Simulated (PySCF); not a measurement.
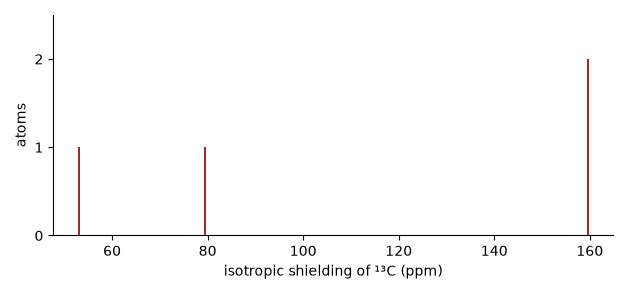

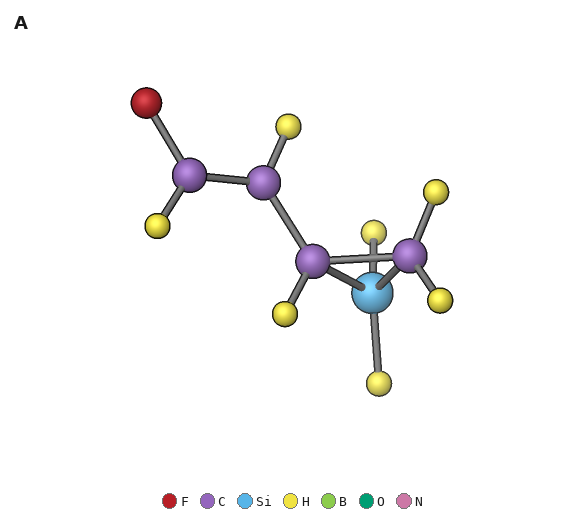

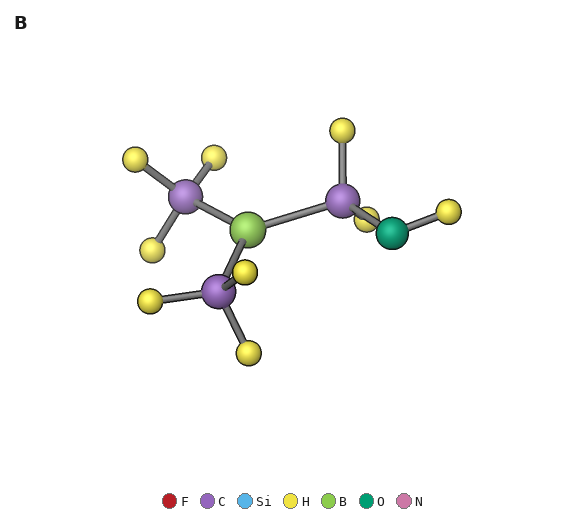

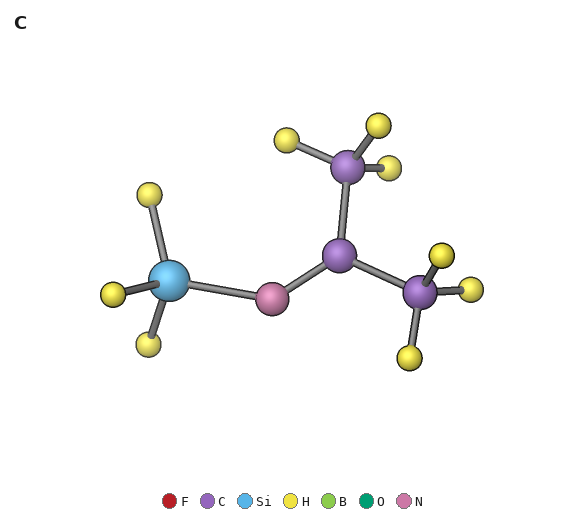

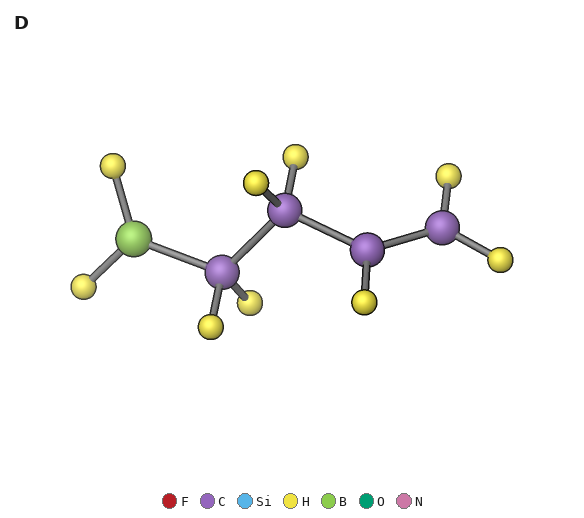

The sticks are computed shieldings of one of the molecules, for one fixed geometry (PBE0-D3(BJ)/def2-SVP) with near-equal lines merged to their mean. Low shielding means a high chemical shift. Method: GIAO PBE0/def2-SVP NMR shielding, non-relativistic, gas phase (PySCF 2.14.0).

Match the spectrum to a structure.

D, `BCCC=C`. Its 4 C atoms give lines at 53.0, 79.4, 159.5 (2 atoms) ppm.

Run times: 4 timed runs behind this (PBE0/def2-SVP NMR shielding; inputs of 13 to 14 atoms) took 8 to 11 s of wall time each, on one thread of Arm Neoverse V1 or Arm Neoverse V2. The hosts were shared with other jobs.
